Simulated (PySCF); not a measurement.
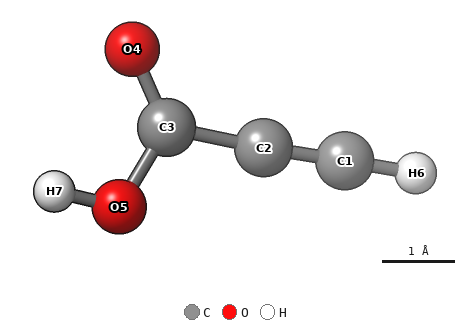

Fig. 1: The structure (ball-and-stick view, seen at a tilt; atoms are numbered from 1 in the order of the input). Bond lengths as drawn: C–C 1.20 to 1.44 Å, C–H 1.05 Å, C–O 1.20 to 1.34 Å and H–O 0.97 Å.

## C$_{3}$H$_{2}$O$_{2}$: NMR shielding calculation

C$_{3}$H$_{2}$O$_{2}$, SMILES C#CC(=O)O, computed with GIAO PBE0/pcSseg-2 NMR shielding, non-relativistic, gas phase (PySCF 2.14.0).

The geometry comes from this level: GFN2-xTB. Figures and captions count atoms from 1; the log counts them from 0 in places.

### Input
```
{"job": {"kind": "nmr", "xc": "PBE0", "basis": "pcSseg-2", "grid": 1, "pop": false}, "charge": 0, "multiplicity": 1}
C      1.887086    -0.295793    -0.220391
C      0.729879    -0.074164     0.003952
C     -0.644144     0.215208     0.332063
O     -1.008420     0.701412     1.368730
O     -1.470929    -0.125321    -0.663419
H      2.897715    -0.494113    -0.427984
H     -2.387852     0.077675    -0.420028
```

The first line tells a small driver script what to run in PySCF; the rest is the geometry in Å.

Machine: 1 CPU thread, shared host.

Run as:
```bash
OMP_NUM_THREADS=1 python <driver script> task.json out
```

### Log
```
final grid: 30848 points
cycle   1  E = -265.5472768023  dE =  9.670e-01  |g| = 9.497e-01  |ddm| = 2.117e+00
cycle   2  E = -265.1796914934  dE =  3.676e-01  |g| = 1.695e+00  |ddm| = 1.823e+00
cycle   3  E = -265.6897151683  dE = -5.100e-01  |g| = 3.371e-01  |ddm| = 1.319e+00
cycle   4  E = -265.7105422154  dE = -2.083e-02  |g| = 8.772e-02  |ddm| = 2.408e-01
cycle   5  E = -265.7117163341  dE = -1.174e-03  |g| = 2.488e-02  |ddm| = 6.419e-02
cycle   6  E = -265.7118587831  dE = -1.424e-04  |g| = 4.633e-03  |ddm| = 2.901e-02
cycle   7  E = -265.7118625778  dE = -3.795e-06  |g| = 1.941e-03  |ddm| = 4.451e-03
cycle   8  E = -265.7118632056  dE = -6.278e-07  |g| = 1.067e-03  |ddm| = 2.219e-03
cycle   9  E = -265.7118634704  dE = -2.649e-07  |g| = 2.589e-04  |ddm| = 9.387e-04
cycle  10  E = -265.7118634869  dE = -1.648e-08  |g| = 2.597e-05  |ddm| = 2.376e-04
cycle  11  E = -265.7118634871  dE = -2.059e-10  |g| = 7.456e-06  |ddm| = 3.409e-05
converged SCF energy = -265.7118634871

GIAO shielding tensors (ppm)
atom      isotropic    diamagn.    paramagn.     s11        s22        s33       span
  0 C      101.214     263.449    -162.234     27.006     44.884    231.753    204.747
  1 C      105.827     262.179    -156.352      4.382     19.741    293.357    288.975
  2 C       24.895     250.916    -226.021    -81.498     76.514     79.669    161.167
  3 O     -121.571     396.629    -518.200   -380.748   -243.941    259.975    640.722
  4 O      117.929     387.879    -269.949    -41.736    144.134    251.391    293.127
  5 H       29.497      31.888      -2.391     25.133     25.371     37.987     12.853
  6 H       25.220      29.836      -4.617     20.297     22.359     33.003     12.706
```

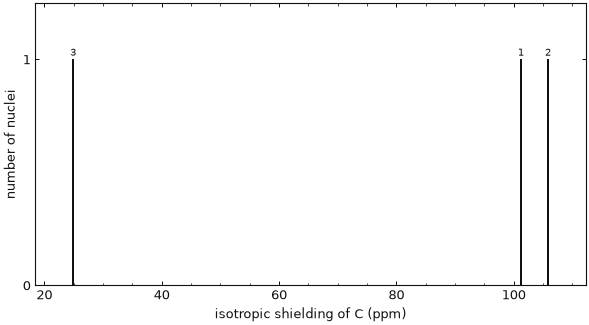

Fig. 2: Isotropic shieldings of the carbon nuclei in this fixed geometry, labelled by atom number; shielding grows to the right, so chemical shift grows to the left. The least shielded is C3 (24.9 ppm), the most shielded C2 (105.8 ppm).

### Key numbers

| quantity | value |
| --- | --- |
| outcome | converged |
| total energy | −265.711863 hartree |
| HOMO | −8.49 eV |
| LUMO | −1.59 eV |
| dipole moment | 1.80 D |
| isotropic shielding, C | 24.9 to 105.8 ppm |
| isotropic shielding, O | −121.6 to 117.9 ppm |
| isotropic shielding, H | 25.2 to 29.5 ppm |
| wall time | 4.4 s |
| peak memory | 0.78 GiB |

Hardware: one thread of AMD EPYC 9R45. The machine was shared with other jobs.
